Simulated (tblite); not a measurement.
# Geometry relaxation of C$_{3}$H$_{7}$ClSi (part 1 of 2)

- system: C$_{3}$H$_{7}$ClSi
- method: GFN2-xTB geometry optimisation, gas phase (tblite 0.8.0)

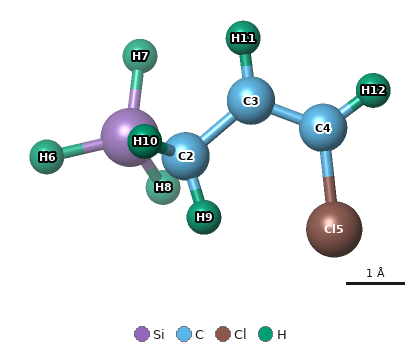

Figure 1. The input geometry (ball-and-stick view, seen at a tilt; atoms are numbered from 1 in the order of the input). Bond lengths as drawn: C–C 1.33 to 1.48 Å, C–Cl 1.77 Å, C–H 1.08 to 1.14 Å, C–Si 1.86 Å and H–Si 1.47 to 1.49 Å.

The input:
```
{"job": {"kind": "relax", "xc": "GFN2-xTB", "basis": "xTB"}, "charge": 0, "multiplicity": 1}
Si    -1.697600     0.156100    -0.318100
C     -0.207500    -0.342800     0.671400
C      0.907500     0.532000     0.231000
C      1.985100    -0.026300    -0.317500
Cl     2.007600    -1.788500    -0.419900
H     -2.948600    -0.085900     0.448700
H     -1.606800     1.572300    -0.772300
H     -1.703500    -0.674500    -1.525900
H      0.016800    -1.419400     0.584400
H     -0.458200    -0.092700     1.752900
H      0.878000     1.616500     0.300600
H      2.828300     0.552600    -0.661400
```

The first line tells a small driver script what to run in tblite; the rest is the geometry in Å.

Machine: 1 CPU thread, shared host.

Run as:
```bash
OMP_NUM_THREADS=1 python <driver script> task.json out
```

What the program printed:
```
step      E/eV     max force
  0    -441.56638    2.056
  1    -441.68945    1.004
  2    -441.75792    1.089
  3    -441.81126    0.753
  4    -441.85447    0.525
  5    -441.86719    0.381
  6    -441.88104    0.357
  7    -441.88844    0.221
  8    -441.89440    0.175
  9    -441.89991    0.230
 10    -441.90643    0.286
 11    -441.91287    0.261
 12    -441.91807    0.162
 13    -441.92068    0.103
 14    -441.92172    0.082
 15    -441.92255    0.098
 16    -441.92331    0.068
 17    -441.92381    0.063
 18    -441.92415    0.059
 19    -441.92457    0.078
 20    -441.92529    0.110
 21    -441.92638    0.117
 22    -441.92751    0.085
 23    -441.92822    0.061
 24    -441.92867    0.064
 25    -441.92919    0.079
 26    -441.92985    0.081
 27    -441.93051    0.068
 28    -441.93103    0.068
 29    -441.93153    0.073
 30    -441.93230    0.095
 31    -441.93356    0.113
 32    -441.93511    0.129
 33    -441.93631    0.101
 34    -441.93720    0.086
 35    -441.93816    0.097
 36    -441.93927    0.107
 37    -441.94043    0.098
 38    -441.94125    0.074
 39    -441.94174    0.062
 40    -441.94217    0.059
 41    -441.94276    0.063
 42    -441.94369    0.098
 43    -441.94487    0.102
 44    -441.94600    0.118
 45    -441.94660    0.086
 46    -441.94770    0.065
 47    -441.94828    0.055
 48    -441.94909    0.049
 49    -441.94964    0.057
 50    -441.95044    0.073
 51    -441.95104    0.063
 52    -441.95181    0.062
 53    -441.95242    0.055
 54    -441.95292    0.057
 55    -441.95336    0.046
 56    -441.95371    0.050
 57    -441.95398    0.045
 58    -441.95421    0.045
 59    -441.95441    0.038
 60    -441.95459    0.038
 61    -441.95473    0.030
 62    -441.95484    0.030
 63    -441.95492    0.027
 64    -441.95497    0.018
 65    -441.95500    0.017
 66    -441.95502    0.017
 67    -441.95504    0.013
 68    -441.95505    0.009
```

Trajectory as extended XYZ (Å, eV, eV/Å), 39 of the 69 frames kept, from step=0 to step=68:
```
12
Properties=species:S:1:pos:R:3:forces:R:3 step=0 energy=-441.56638
Si   -1.6976    0.1561   -0.3181   -1.3710   0.2590  -0.9120
C    -0.2075   -0.3428    0.6714   -0.2390   0.7860   1.8850
C     0.9075    0.5320    0.2310    0.8080  -0.8470  -0.1940
C     1.9851   -0.0263   -0.3175   -0.4720  -0.1480   0.2980
Cl    2.0076   -1.7885   -0.4199    0.8990   0.6870  -0.4200
H    -2.9486   -0.0859    0.4487    0.3440   0.1200  -0.1840
H    -1.6068    1.5723   -0.7723   -0.0830  -0.3670   0.2580
H    -1.7035   -0.6745   -1.5259   -0.0680   0.0300  -0.0270
H     0.0168   -1.4194    0.5844   -0.1050   0.7880   0.2400
H    -0.4582   -0.0927    1.7529    0.4370  -0.4320  -0.9720
H     0.8780    1.6165    0.3006   -0.2470  -0.3680   0.1610
H     2.8283    0.5526   -0.6614    0.0970  -0.5080  -0.1320
12
Properties=species:S:1:pos:R:3:forces:R:3 step=2 energy=-441.75792
Si   -1.7391    0.1631   -0.3459    0.1060  -0.0920   0.0160
C    -0.2177   -0.3152    0.7176   -0.2520   0.1350  -1.0510
C     0.9149    0.5139    0.2376    0.3830  -0.3100   0.0430
C     1.9884   -0.0384   -0.3165   -0.4630   0.0980   0.2860
Cl    2.0439   -1.7645   -0.4370    0.7000   0.0550  -0.3500
H    -2.9385   -0.0816    0.4427   -0.1390   0.0340   0.0260
H    -1.6106    1.5603   -0.7631   -0.1070   0.0280   0.0720
H    -1.7064   -0.6749   -1.5292   -0.0700  -0.1210  -0.2270
H     0.0111   -1.3865    0.5955   -0.1740   0.5580   0.2550
H    -0.4440   -0.1050    1.7319   -0.0700   0.1560   0.9810
H     0.8696    1.5974    0.3065   -0.0880  -0.2790   0.1210
H     2.8295    0.5307   -0.6661    0.1730  -0.2630  -0.1720
12
Properties=species:S:1:pos:R:3:forces:R:3 step=4 energy=-441.85447
Si   -1.7592    0.1617   -0.3639    0.2460  -0.1280   0.1030
C    -0.2414   -0.2852    0.7059   -0.1400   0.0230   0.1380
C     0.9238    0.4965    0.2514   -0.1010   0.0980   0.0020
C     1.9866   -0.0452   -0.3101    0.1290   0.0270  -0.0030
Cl    2.1078   -1.7494   -0.4686    0.3610  -0.3160  -0.2120
H    -2.9416   -0.0771    0.4409   -0.2540  -0.0120   0.0600
H    -1.6196    1.5560   -0.7535   -0.1140   0.1980  -0.0380
H    -1.7128   -0.6821   -1.5449   -0.0780  -0.0880  -0.1830
H    -0.0023   -1.3398    0.6156   -0.1340  -0.1480   0.0190
H    -0.4366   -0.1052    1.7608   -0.0720   0.2010   0.0700
H     0.8602    1.5690    0.3175    0.0610   0.1380   0.1040
H     2.8364    0.5002   -0.6770    0.0940   0.0080  -0.0600
12
Properties=species:S:1:pos:R:3:forces:R:3 step=5 energy=-441.86719
Si   -1.7589    0.1591   -0.3657    0.0800  -0.0610   0.0490
C    -0.2486   -0.2790    0.7065    0.0410  -0.0690   0.3010
C     0.9243    0.4946    0.2538   -0.0840   0.0660  -0.0400
C     1.9880   -0.0459   -0.3086    0.1290  -0.0390  -0.0190
Cl    2.1269   -1.7522   -0.4787    0.2610  -0.2280  -0.1580
H    -2.9468   -0.0764    0.4417   -0.1700  -0.0050   0.0000
H    -1.6234    1.5587   -0.7523   -0.1170   0.1260  -0.0300
H    -1.7155   -0.6851   -1.5513   -0.0710  -0.0420  -0.1110
H    -0.0074   -1.3333    0.6199   -0.1350  -0.1850   0.0040
H    -0.4364   -0.1016    1.7675   -0.0810   0.2040  -0.0630
H     0.8595    1.5661    0.3215    0.0870   0.1750   0.0920
H     2.8395    0.4944   -0.6803    0.0590   0.0570  -0.0270
12
Properties=species:S:1:pos:R:3:forces:R:3 step=7 energy=-441.88844
Si   -1.7583    0.1533   -0.3673   -0.1350   0.0580  -0.0180
C    -0.2547   -0.2735    0.7195    0.1770  -0.0870   0.1000
C     0.9245    0.4920    0.2546    0.1000  -0.0610  -0.0640
C     1.9944   -0.0502   -0.3061    0.0320  -0.0800  -0.0230
Cl    2.1727   -1.7647   -0.5036    0.0460   0.0850  -0.0290
H    -2.9622   -0.0752    0.4408    0.0230   0.0080  -0.1200
H    -1.6369    1.5670   -0.7511   -0.1100  -0.0830   0.0130
H    -1.7239   -0.6911   -1.5661   -0.0470   0.0730   0.0770
H    -0.0237   -1.3310    0.6287   -0.0830  -0.1560   0.0640
H    -0.4413   -0.0836    1.7781   -0.0710   0.1660  -0.0840
H     0.8636    1.5684    0.3332    0.1230  -0.0090   0.0390
H     2.8470    0.4879   -0.6867   -0.0540   0.0850   0.0450
12
Properties=species:S:1:pos:R:3:forces:R:3 step=9 energy=-441.89991
Si   -1.7623    0.1527   -0.3667    0.0200   0.0160   0.0350
C    -0.2481   -0.2769    0.7298   -0.0390   0.0000  -0.2080
C     0.9302    0.4875    0.2516    0.0820  -0.1210   0.0460
C     2.0016   -0.0570   -0.3070    0.0050   0.0040  -0.0340
Cl    2.2013   -1.7682   -0.5198   -0.0350   0.1340   0.0130
H    -2.9714   -0.0743    0.4324    0.0260  -0.0060  -0.0930
H    -1.6529    1.5675   -0.7502   -0.0840  -0.0870   0.0200
H    -1.7323   -0.6895   -1.5693   -0.0310   0.0850   0.1110
H    -0.0389   -1.3426    0.6386   -0.0220   0.0070   0.1390
H    -0.4496   -0.0602    1.7792   -0.0050   0.0830  -0.0600
H     0.8758    1.5688    0.3426    0.1180  -0.1970  -0.0060
H     2.8478    0.4915   -0.6871   -0.0350   0.0820   0.0360
12
Properties=species:S:1:pos:R:3:forces:R:3 step=11 energy=-441.91287
Si   -1.7667    0.1533   -0.3642    0.1540  -0.0480   0.0630
C    -0.2435   -0.2806    0.7304   -0.1900   0.0480  -0.1730
C     0.9421    0.4723    0.2520   -0.0530  -0.0900   0.0950
C     2.0124   -0.0651   -0.3116    0.0300   0.0850  -0.0330
Cl    2.2327   -1.7622   -0.5383   -0.0550  -0.0360  -0.0040
H    -2.9804   -0.0739    0.4149   -0.0540  -0.0400   0.0190
H    -1.6790    1.5614   -0.7474   -0.0310   0.0540  -0.0020
H    -1.7449   -0.6808   -1.5644   -0.0050   0.0030   0.0070
H    -0.0587   -1.3554    0.6622    0.0280   0.1360   0.1450
H    -0.4593   -0.0261    1.7715    0.0530  -0.0180  -0.1080
H     0.9002    1.5532    0.3534    0.0680  -0.1870  -0.0160
H     2.8462    0.5031   -0.6846    0.0550   0.0930   0.0050
12
Properties=species:S:1:pos:R:3:forces:R:3 step=13 energy=-441.92068
Si   -1.7656    0.1524   -0.3613   -0.0100   0.0010  -0.0190
C    -0.2492   -0.2798    0.7246   -0.0280   0.0140   0.0220
C     0.9487    0.4558    0.2564   -0.0340  -0.0130  -0.0210
C     2.0205   -0.0670   -0.3160    0.0320   0.0130  -0.0150
Cl    2.2523   -1.7589   -0.5520   -0.0460  -0.0880  -0.0280
H    -2.9883   -0.0759    0.4039   -0.0350  -0.0510   0.0520
H    -1.6982    1.5598   -0.7449    0.0050   0.0880   0.0000
H    -1.7535   -0.6751   -1.5613    0.0170  -0.0480  -0.0620
H    -0.0708   -1.3548    0.6868    0.0280   0.0480   0.0760
H    -0.4625   -0.0048    1.7600    0.0170  -0.0150  -0.0420
H     0.9197    1.5324    0.3604    0.0060  -0.0120   0.0140
H     2.8483    0.5152   -0.6825    0.0490   0.0620   0.0240
12
Properties=species:S:1:pos:R:3:forces:R:3 step=14 energy=-441.92172
Si   -1.7655    0.1522   -0.3614   -0.0640   0.0200  -0.0470
C    -0.2511   -0.2790    0.7236    0.0230   0.0060   0.0310
C     0.9488    0.4532    0.2566    0.0050   0.0040  -0.0520
C     2.0218   -0.0666   -0.3167    0.0210  -0.0190  -0.0100
Cl    2.2535   -1.7603   -0.5542   -0.0450  -0.0470  -0.0280
H    -2.9900   -0.0773    0.4040   -0.0070  -0.0450   0.0370
H    -1.7002    1.5616   -0.7446    0.0060   0.0560   0.0080
H    -1.7541   -0.6757   -1.5624    0.0180  -0.0360  -0.0460
H    -0.0715   -1.3528    0.6916    0.0220   0.0010   0.0550
H    -0.4622   -0.0030    1.7579   -0.0020   0.0080  -0.0030
H     0.9219    1.5292    0.3614   -0.0030   0.0180   0.0180
H     2.8498    0.5179   -0.6818    0.0230   0.0350   0.0360
12
Properties=species:S:1:pos:R:3:forces:R:3 step=16 energy=-441.92331
Si   -1.7685    0.1530   -0.3641   -0.0520   0.0140  -0.0410
C    -0.2524   -0.2779    0.7229    0.0330   0.0030  -0.0110
C     0.9494    0.4504    0.2539    0.0340   0.0170  -0.0420
C     2.0249   -0.0674   -0.3184   -0.0080  -0.0340   0.0010
Cl    2.2519   -1.7646   -0.5588   -0.0330   0.0350  -0.0270
H    -2.9924   -0.0821    0.4061    0.0350  -0.0310   0.0020
H    -1.7026    1.5671   -0.7436   -0.0010  -0.0130   0.0220
H    -1.7537   -0.6781   -1.5662    0.0140   0.0030  -0.0040
H    -0.0709   -1.3509    0.7013    0.0080  -0.0300   0.0170
H    -0.4623    0.0006    1.7554   -0.0140   0.0440   0.0320
H     0.9250    1.5259    0.3638   -0.0040   0.0250   0.0080
H     2.8529    0.5234   -0.6783   -0.0120  -0.0340   0.0440
12
Properties=species:S:1:pos:R:3:forces:R:3 step=18 energy=-441.92415
Si   -1.7721    0.1539   -0.3672    0.0320  -0.0190   0.0090
C    -0.2516   -0.2773    0.7220   -0.0120   0.0070  -0.0160
C     0.9510    0.4497    0.2504   -0.0140   0.0130   0.0120
C     2.0268   -0.0695   -0.3197   -0.0240   0.0020   0.0080
Cl    2.2490   -1.7655   -0.5633   -0.0190   0.0230  -0.0330
H    -2.9922   -0.0869    0.4071    0.0300  -0.0260  -0.0050
H    -1.7047    1.5696   -0.7417   -0.0080  -0.0250   0.0190
H    -1.7530   -0.6792   -1.5685    0.0080   0.0150   0.0020
H    -0.0704   -1.3516    0.7084   -0.0030   0.0100  -0.0040
H    -0.4632    0.0059    1.7544   -0.0010   0.0420  -0.0120
H     0.9274    1.5251    0.3656    0.0030   0.0100  -0.0060
H     2.8543    0.5251   -0.6736    0.0080  -0.0530   0.0250
12
Properties=species:S:1:pos:R:3:forces:R:3 step=20 energy=-441.92529
Si   -1.7740    0.1531   -0.3706    0.0870  -0.0450   0.0510
C    -0.2516   -0.2754    0.7202   -0.0400   0.0130   0.0260
C     0.9515    0.4502    0.2472   -0.0600   0.0070   0.0580
C     2.0263   -0.0722   -0.3203   -0.0170   0.0420   0.0090
Cl    2.2435   -1.7641   -0.5729   -0.0150  -0.0440  -0.0350
H    -2.9883   -0.0958    0.4079    0.0040  -0.0250  -0.0020
H    -1.7080    1.5698   -0.7372   -0.0130  -0.0100   0.0080
H    -1.7510   -0.6788   -1.5714    0.0050   0.0120  -0.0150
H    -0.0702   -1.3511    0.7168   -0.0130   0.0560  -0.0170
H    -0.4643    0.0172    1.7518    0.0080   0.0190  -0.0640
H     0.9304    1.5254    0.3674    0.0090   0.0000  -0.0130
H     2.8569    0.5211   -0.6650    0.0450  -0.0250  -0.0060
12
Properties=species:S:1:pos:R:3:forces:R:3 step=21 energy=-441.92638
Si   -1.7740    0.1511   -0.3731    0.0870  -0.0480   0.0620
C    -0.2525   -0.2729    0.7187   -0.0370   0.0180   0.0550
C     0.9509    0.4511    0.2452   -0.0590   0.0020   0.0730
C     2.0249   -0.0741   -0.3204    0.0010   0.0520   0.0040
Cl    2.2371   -1.7634   -0.5839   -0.0210  -0.0770  -0.0290
H    -2.9837   -0.1059    0.4088   -0.0130  -0.0240  -0.0030
H    -1.7115    1.5695   -0.7320   -0.0160  -0.0060   0.0000
H    -1.7487   -0.6782   -1.5749    0.0050   0.0100  -0.0250
H    -0.0702   -1.3489    0.7249   -0.0180   0.0740  -0.0250
H    -0.4654    0.0294    1.7480    0.0030   0.0020  -0.0740
H     0.9334    1.5260    0.3688    0.0090  -0.0050  -0.0130
H     2.8609    0.5156   -0.6560    0.0580   0.0020  -0.0260
12
Properties=species:S:1:pos:R:3:forces:R:3 step=23 energy=-441.92822
Si   -1.7712    0.1454   -0.3756    0.0040  -0.0180   0.0190
C    -0.2550   -0.2672    0.7177    0.0150   0.0280   0.0450
C     0.9490    0.4529    0.2442    0.0310  -0.0030   0.0380
C     2.0221   -0.0755   -0.3203    0.0330   0.0090  -0.0080
Cl    2.2232   -1.7650   -0.6056   -0.0420  -0.0440  -0.0010
H    -2.9754   -0.1262    0.4102   -0.0230  -0.0220  -0.0140
H    -1.7188    1.5682   -0.7223   -0.0210  -0.0200  -0.0060
H    -1.7437   -0.6764   -1.5827    0.0110   0.0150  -0.0180
H    -0.0708   -1.3415    0.7383   -0.0170   0.0400  -0.0240
H    -0.4677    0.0522    1.7395   -0.0250  -0.0090   0.0060
H     0.9388    1.5273    0.3710    0.0050   0.0000   0.0010
H     2.8705    0.5051   -0.6405    0.0270   0.0250  -0.0380
12
Properties=species:S:1:pos:R:3:forces:R:3 step=25 energy=-441.92919
Si   -1.7692    0.1418   -0.3747   -0.0450   0.0100  -0.0250
C    -0.2547   -0.2633    0.7199    0.0360   0.0250  -0.0150
C     0.9510    0.4532    0.2468    0.0780   0.0040  -0.0050
C     2.0233   -0.0754   -0.3206    0.0210  -0.0320  -0.0030
Cl    2.2156   -1.7685   -0.6138   -0.0410   0.0300   0.0150
H    -2.9743   -0.1351    0.4091   -0.0120  -0.0230  -0.0180
H    -1.7236    1.5658   -0.7192   -0.0200  -0.0240  -0.0030
H    -1.7413   -0.6742   -1.5865    0.0170   0.0160  -0.0020
H    -0.0727   -1.3363    0.7416   -0.0030  -0.0100  -0.0030
H    -0.4707    0.0608    1.7371   -0.0280  -0.0010   0.0740
H     0.9419    1.5276    0.3720    0.0130   0.0080   0.0150
H     2.8759    0.5030   -0.6378   -0.0170  -0.0040  -0.0290
12
Properties=species:S:1:pos:R:3:forces:R:3 step=27 energy=-441.93051
Si   -1.7688    0.1368   -0.3749   -0.0280   0.0200  -0.0270
C    -0.2520   -0.2552    0.7230    0.0070   0.0040  -0.0390
C     0.9585    0.4545    0.2510    0.0290   0.0160  -0.0200
C     2.0270   -0.0774   -0.3217   -0.0140  -0.0250   0.0110
Cl    2.1990   -1.7721   -0.6251   -0.0150   0.0630   0.0210
H    -2.9732   -0.1516    0.4064   -0.0030  -0.0250  -0.0190
H    -1.7324    1.5607   -0.7147   -0.0240   0.0060  -0.0080
H    -1.7357   -0.6697   -1.5928    0.0220   0.0050   0.0050
H    -0.0753   -1.3286    0.7466    0.0130  -0.0250   0.0240
H    -0.4770    0.0735    1.7376    0.0080  -0.0090   0.0530
H     0.9479    1.5290    0.3745    0.0460   0.0150   0.0270
H     2.8832    0.4994   -0.6358   -0.0420  -0.0440  -0.0290
12
Properties=species:S:1:pos:R:3:forces:R:3 step=29 energy=-441.93153
Si   -1.7700    0.1336   -0.3772    0.0230   0.0070   0.0100
C    -0.2500   -0.2478    0.7238   -0.0260  -0.0130   0.0120
C     0.9644    0.4576    0.2528   -0.0580   0.0180   0.0080
C     2.0284   -0.0803   -0.3219   -0.0320   0.0210   0.0130
Cl    2.1814   -1.7715   -0.6346    0.0080  -0.0050   0.0120
H    -2.9707   -0.1691    0.4038   -0.0060  -0.0240  -0.0210
H    -1.7408    1.5575   -0.7105   -0.0300   0.0370  -0.0160
H    -1.7285   -0.6659   -1.5986    0.0220  -0.0060  -0.0040
H    -0.0755   -1.3226    0.7532    0.0140   0.0070   0.0240
H    -0.4808    0.0843    1.7389    0.0390  -0.0240  -0.0280
H     0.9558    1.5318    0.3782    0.0640   0.0150   0.0310
H     2.8875    0.4919   -0.6339   -0.0170  -0.0340  -0.0400
12
Properties=species:S:1:pos:R:3:forces:R:3 step=30 energy=-441.93230
Si   -1.7704    0.1317   -0.3790    0.0430   0.0000   0.0270
C    -0.2493   -0.2430    0.7242   -0.0350  -0.0160   0.0470
C     0.9672    0.4605    0.2540   -0.0900   0.0160   0.0240
C     2.0281   -0.0820   -0.3216   -0.0370   0.0420   0.0040
Cl    2.1688   -1.7706   -0.6412    0.0160  -0.0560   0.0070
H    -2.9689   -0.1827    0.4012   -0.0050  -0.0200  -0.0250
H    -1.7479    1.5563   -0.7079   -0.0340   0.0440  -0.0170
H    -1.7225   -0.6635   -1.6028    0.0220  -0.0090  -0.0050
H    -0.0750   -1.3184    0.7592    0.0130   0.0280   0.0140
H    -0.4822    0.0915    1.7394    0.0470  -0.0270  -0.0650
H     0.9637    1.5343    0.3820    0.0590   0.0110   0.0330
H     2.8897    0.4850   -0.6335    0.0010  -0.0150  -0.0440
12
Properties=species:S:1:pos:R:3:forces:R:3 step=32 energy=-441.93511
Si   -1.7698    0.1243   -0.3838    0.0490   0.0010   0.0300
C    -0.2477   -0.2240    0.7286   -0.0260  -0.0040   0.0870
C     0.9758    0.4721    0.2613   -0.0840   0.0000   0.0300
C     2.0248   -0.0866   -0.3203   -0.0430   0.0380  -0.0460
Cl    2.1207   -1.7707   -0.6662    0.0220  -0.1270   0.0040
H    -2.9635   -0.2384    0.3865    0.0260   0.0020  -0.0440
H    -1.7813    1.5532   -0.6992   -0.0360   0.0230  -0.0020
H    -1.6971   -0.6527   -1.6192    0.0290  -0.0040   0.0150
H    -0.0734   -1.2997    0.7835    0.0180   0.0540  -0.0230
H    -0.4864    0.1194    1.7399    0.0360  -0.0010  -0.0750
H     1.0011    1.5446    0.4010    0.0030  -0.0160   0.0440
H     2.8981    0.4577   -0.6382    0.0060   0.0340  -0.0210
12
Properties=species:S:1:pos:R:3:forces:R:3 step=34 energy=-441.93720
Si   -1.7667    0.1207   -0.3843    0.0140   0.0210  -0.0150
C    -0.2472   -0.2122    0.7351    0.0130   0.0190   0.0080
C     0.9800    0.4783    0.2689    0.0150  -0.0190  -0.0180
C     2.0204   -0.0882   -0.3223   -0.0370  -0.0300  -0.0720
Cl    2.0941   -1.7756   -0.6787    0.0090  -0.0520   0.0150
H    -2.9614   -0.2728    0.3703    0.0400   0.0110  -0.0330
H    -1.8087    1.5516   -0.6957   -0.0210  -0.0050   0.0180
H    -1.6790   -0.6443   -1.6270    0.0430  -0.0030   0.0260
H    -0.0728   -1.2863    0.7977    0.0250   0.0130  -0.0290
H    -0.4876    0.1361    1.7398   -0.0030   0.0420   0.0380
H     1.0296    1.5492    0.4183   -0.0560  -0.0290   0.0460
H     2.9004    0.4428   -0.6482   -0.0410   0.0300   0.0160
```

Cost: the GFN2-xTB geometry optimisation behind this (12 atoms in its input) took 0.81 s (wall time) on one thread of Intel Xeon at 2.5 GHz, with a peak memory of 0.18 GiB. The machine was shared with other jobs.
